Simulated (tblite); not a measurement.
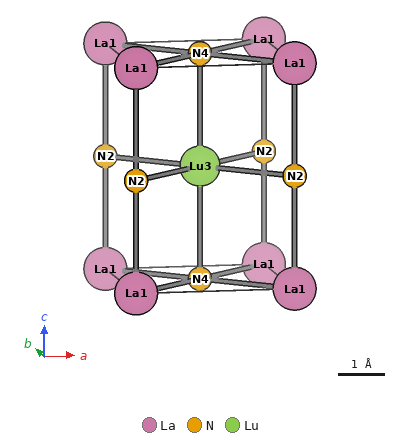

Fig. 1: The structure as given in the input (ball-and-stick view of the cell of the calculation, seen slightly off an axis; atoms are numbered from 1 in the order of the input).

# LaLuN₂: single-point calculation

- system: LaLuN₂ (4 atoms in the cell)
- method: GFN2-xTB tight binding on a periodic cluster of cells at the zone centre (tblite 0.8.0)

The structure was built on a prototype by a generator; it need not be a known phase. The run did not end well. The geometry comes from this level: r2SCAN.

Input:
```python
import json
from ase import Atoms
from ase.build import make_supercell
from ase.units import Bohr, GPa, Hartree
from tblite.interface import Calculator

atoms = Atoms(['La', 'N', 'Lu', 'N'],
              cell=[[3.576111, -0.0, 0.0], [-0.0, 3.576111, 0.0], [0.0, 0.0, 5.054241]],
              scaled_positions=[[-0.0, 0.0, 0.0], [-0.0, -0.0, 0.5], [0.5, 0.5, 0.5], [0.5, 0.5, 0.0]],
              pbc=True)
cluster = make_supercell(atoms, [[3, 0, 0], [0, 3, 0], [0, 0, 2]])
calc = Calculator('GFN2-xTB', cluster.numbers, cluster.positions / Bohr, lattice=cluster.cell[:] / Bohr, periodic=cluster.pbc)
calc.set('temperature', 0.02 / Hartree)
calc.set('max-iter', 150)
res = calc.singlepoint()
levels = res.get('orbital-energies') * Hartree
nv = round(res.get('orbital-occupations').sum() / 2)
cells = len(cluster) // len(atoms)
out = {'energy_per_cell': res.get('energy') * Hartree / cells, 'homo': levels[nv - 1], 'lumo': levels[nv],
       'stress': (-res.get('virial') * Hartree / cluster.get_volume() / GPa).tolist(), 'charges': res.get('charges')[:len(atoms)].tolist(), 'electrons': 2 * nv / cells}
json.dump(out, open('results.json', 'w'))
for key, value in out.items():
    print(key, value)
```

Command:
```bash
python run.py
```

Log:
```
------------------------------------------------------------
  cycle        total energy    energy error   density error
------------------------------------------------------------
      1     -126.0855136784  -1.2640434E+02   4.6837169E-01
      2      28.78641748496   1.5487193E+02   1.4136299E+00
      3     -98.52881405621  -1.2731523E+02   7.3107095E-01
      4     -140.2181329205  -4.1689319E+01   3.4211124E-01
      5     -141.3925693312  -1.1744364E+00   3.2313418E-01
      6     -139.0560913243   2.3364780E+00   3.7593825E-01
      7     -136.8177423933   2.2383489E+00   4.2599565E-01
      8     -136.6879744399   1.2976795E-01   3.8753560E-01
      9     -139.5700035954  -2.8820292E+00   3.4224953E-01
     10     -140.8765809045  -1.3065773E+00   2.8698712E-01
     11     -142.0472392790  -1.1706584E+00   2.3269250E-01
     12     -144.0768860395  -2.0296468E+00   1.2306737E-01
     13     -144.3588942300  -2.8200819E-01   1.0450902E-01
     14     -144.4456361739  -8.6741944E-02   9.2826059E-02
     15     -144.4513753599  -5.7391860E-03   8.7056236E-02
     16     -144.4017531539   4.9622206E-02   9.0333965E-02
     17     -144.3785231304   2.3230023E-02   9.2367236E-02
     18     -144.4795137909  -1.0099066E-01   8.8299422E-02
     19     -144.4457769030   3.3736888E-02   9.1710651E-02
     20     -144.4638953697  -1.8118467E-02   9.3670885E-02
     21     -144.5373884282  -7.3493059E-02   9.2826897E-02
     22     -144.5261542386   1.1234190E-02   9.4492978E-02
     23     -144.5277892748  -1.6350362E-03   9.5409650E-02
     24     -144.5876656113  -5.9876337E-02   8.8206409E-02
     25     -144.6039692374  -1.6303626E-02   8.5515859E-02
     26     -144.6034377206   5.3151674E-04   8.5020815E-02
     27     -144.6215311062  -1.8093386E-02   8.2735364E-02
     28     -144.6573094713  -3.5778365E-02   7.2305159E-02
     29     -144.6761214953  -1.8812024E-02   5.9538503E-02
     30     -144.6761475784  -2.6083022E-05   5.9535889E-02
     31     -144.6413593132   3.4788265E-02   5.9219284E-02
     32     -144.6292685976   1.2090716E-02   5.7149319E-02
     33     -144.5739948576   5.5273740E-02   6.1744620E-02
     34     -144.5632977255   1.0697132E-02   6.2727299E-02
     35     -144.5623997235   8.9800200E-04   6.2806217E-02
     36     -144.4239762181   1.3842351E-01   7.6677010E-02
     37     -144.3407170192   8.3259199E-02   8.2252236E-02
     38     -144.3867765191  -4.6059500E-02   7.8770493E-02
     39     -144.4498395395  -6.3063020E-02   7.3973621E-02
     40     -144.4962498547  -4.6410315E-02   6.9826438E-02
     41     -144.4677587500   2.8491105E-02   7.2559047E-02
     42     -144.4450772569   2.2681493E-02   7.4368547E-02
     43     -144.5565761942  -1.1149894E-01   6.4215687E-02
     44     -144.6529441513  -9.6367957E-02   5.1510210E-02
     45     -144.6699893759  -1.7045225E-02   4.9836944E-02
     46     -144.6950837298  -2.5094354E-02   4.6936944E-02
     47     -144.6914453095   3.6384203E-03   4.6997302E-02
     48     -144.6931273734  -1.6820639E-03   4.6406966E-02
     49     -144.6931716345  -4.4261042E-05   4.6399025E-02
     50     -144.6898541500   3.3174845E-03   4.6961380E-02
     51     -144.6880921202   1.7620298E-03   4.6664323E-02
     52     -144.6879767525   1.1536771E-04   4.6100585E-02
     53     -144.6894737727  -1.4970202E-03   4.5869631E-02
     54     -144.6876664127   1.8073600E-03   4.6157906E-02
     55     -144.6835173103   4.1491024E-03   4.6911558E-02
     56     -144.6828128932   7.0441705E-04   4.7133280E-02
     57     -144.6881051602  -5.2922670E-03   4.6438660E-02
     58     -144.6899228329  -1.8176726E-03   4.6119006E-02
     59     -144.6898089353   1.1389760E-04   4.6142335E-02
     60     -144.6876390547   2.1698805E-03   4.6600920E-02
     61     -144.6829953933   4.6436614E-03   4.7305503E-02
     62     -144.6743607813   8.6346121E-03   4.8442344E-02
     63     -144.6755978571  -1.2370758E-03   4.8248623E-02
     64     -144.6693585913   6.2392658E-03   4.9174001E-02
     65     -144.6345613275   3.4797264E-02   5.4015648E-02
     66     -144.6349163967  -3.5506927E-04   5.4026713E-02
     67     -144.6899250733  -5.5008677E-02   4.5766691E-02
     68     -144.6765601296   1.3364944E-02   4.7820070E-02
     69     -144.6782416336  -1.6815040E-03   4.7861406E-02
     70     -144.7002990617  -2.2057428E-02   4.4324664E-02
     71     -144.7312069857  -3.0907924E-02   3.8553315E-02
     72     -144.7286629295   2.5440562E-03   3.9134205E-02
     73     -144.7336203072  -4.9573777E-03   3.8428353E-02
     74     -144.7429264116  -9.3061045E-03   3.6216232E-02
     75     -144.7449818689  -2.0554572E-03   3.5632063E-02
     76     -144.7450887620  -1.0689316E-04   3.5593294E-02
     77     -144.7511316909  -6.0429288E-03   3.3766722E-02
     78     -144.7605748792  -9.4431883E-03   3.0737217E-02
     79     -144.7605325956   4.2283620E-05   3.0749727E-02
     80     -144.7625113223  -1.9787267E-03   3.0001892E-02
     81     -144.7647291471  -2.2178247E-03   2.9046225E-02
     82     -144.7700852104  -5.3560633E-03   2.7386332E-02
     83     -144.7687562790   1.3289313E-03   2.7738175E-02
     84     -144.7775738672  -8.8175881E-03   2.4836678E-02
     85     -144.7856918085  -8.1179414E-03   2.1455890E-02
     86     -144.7857840216  -9.2213076E-05   2.1410880E-02
     87     -144.7894304266  -3.6464050E-03   1.9657091E-02
     88     -144.7939232176  -4.4927909E-03   1.6993186E-02
     89     -144.7945752083  -6.5199077E-04   1.6572152E-02
     90     -144.7946510974  -7.5889021E-05   1.6300760E-02
     91     -144.7963373669  -1.6862696E-03   1.4878908E-02
     92     -144.7971492986  -8.1193173E-04   1.4393122E-02
     93     -144.7977196391  -5.7034043E-04   1.3723381E-02
     94     -144.8008256933  -3.1060542E-03   1.1507275E-02
     95     -144.8011123678  -2.8667452E-04   1.1378488E-02
     96     -144.8020582881  -9.4592027E-04   1.0603446E-02
     97     -144.8024619690  -4.0368085E-04   1.0169652E-02
     98     -144.8024523649   9.6040301E-06   1.0189670E-02
     99     -144.8027647418  -3.1237684E-04   9.7919118E-03
    100     -144.8031935449  -4.2880312E-04   9.6489213E-03
    101     -144.8032329792  -3.9434316E-05   9.7718825E-03
    102     -144.8014650434   1.7679358E-03   1.1558222E-02
    103     -144.8003956548   1.0693886E-03   1.2319773E-02
    104     -144.7974561394   2.9395154E-03   1.4087838E-02
    105     -144.7971414554   3.1468400E-04   1.4208218E-02
    106     -144.7980366959  -8.9524047E-04   1.3717982E-02
    107     -144.7978076499   2.2904598E-04   1.3841329E-02
    108     -144.7990061931  -1.1985433E-03   1.3125281E-02
    109     -144.8013451441  -2.3389509E-03   1.1623974E-02
    110     -144.8013446234   5.2065383E-07   1.1621536E-02
    111     -144.8018520009  -5.0737748E-04   1.1247499E-02
    112     -144.8019209231  -6.8922192E-05   1.1139904E-02
    113     -144.8017674358   1.5348731E-04   1.1225335E-02
    114     -144.8017373946   3.0041171E-05   1.1253578E-02
    115     -144.8013724833   3.6491136E-04   1.1421847E-02
    116     -144.8014990520  -1.2656875E-04   1.1397235E-02
    117     -144.7993645299   2.1345222E-03   1.2464318E-02
    118     -144.7996263336  -2.6180372E-04   1.2261421E-02
    119     -144.7971127473   2.5135863E-03   1.3640065E-02
    120     -144.7998781241  -2.7653768E-03   1.1927736E-02
    121     -144.8014251049  -1.5469809E-03   1.0923604E-02
    122     -144.8012474631   1.7764187E-04   1.1010343E-02
    123     -144.8027598321  -1.5123690E-03   9.9524814E-03
    124     -144.8044960764  -1.7362443E-03   8.5694222E-03
    125     -144.8045487860  -5.2709571E-05   8.5398170E-03
    126     -144.8047460332  -1.9724724E-04   8.3107179E-03
    127     -144.8043291843   4.1684895E-04   8.4792918E-03
    128     -144.8042570462   7.2138008E-05   8.5488729E-03
    129     -144.8022260675   2.0309787E-03   1.0020878E-02
    130     -144.8036962194  -1.4701519E-03   8.8255109E-03
    131     -144.8034193227   2.7689669E-04   9.0335925E-03
    132     -144.8039588090  -5.3948631E-04   8.5531812E-03
    133     -144.8044753130  -5.1650402E-04   8.1182242E-03
    134     -144.8046086107  -1.3329763E-04   7.9879555E-03
    135     -144.8050028783  -3.9426765E-04   7.6378480E-03
    136     -144.8049765077   2.6370598E-05   7.6633366E-03
    137     -144.8049401683   3.6339460E-05   7.7167042E-03
    138     -144.8047234933   2.1667493E-04   7.8732327E-03
    139     -144.8046136782   1.0981508E-04   7.9770834E-03
    140     -144.8035245733   1.0891049E-03   8.8675812E-03
    141     -144.8036490987  -1.2452537E-04   8.7539642E-03
    142     -144.8041643031  -5.1520445E-04   8.3163437E-03
    143     -144.8042189434  -5.4640297E-05   8.2709872E-03
    144     -144.8048552145  -6.3627103E-04   7.6943527E-03
    145     -144.8054504606  -5.9524615E-04   7.1126092E-03
    146     -144.8056783656  -2.2790501E-04   6.8785544E-03
    147     -144.8057719598  -9.3594210E-05   6.7258255E-03
    148     -144.8054820518   2.8990808E-04   7.0216092E-03
    149     -144.8055538085  -7.1756785E-05   6.9621347E-03
    150     -144.8056563467  -1.0253820E-04   6.7396711E-03
------------------------------------------------------------

 total:                                  14.801 sec
tblite.exceptions.TBLiteRuntimeError: SCF not converged in 150 cycles
```

What the run reported:

```csv
quantity,value
outcome,not converged
space group (tolerance 0.01 Å),P4/mmm (123)
hardware,"1 thread of Arm Neoverse V1, 24 GiB of memory available, shared host"
wall time,15 s
peak memory,0.12 GiB
```

Diagnosis:

The run did not converge. Its last values are not results.
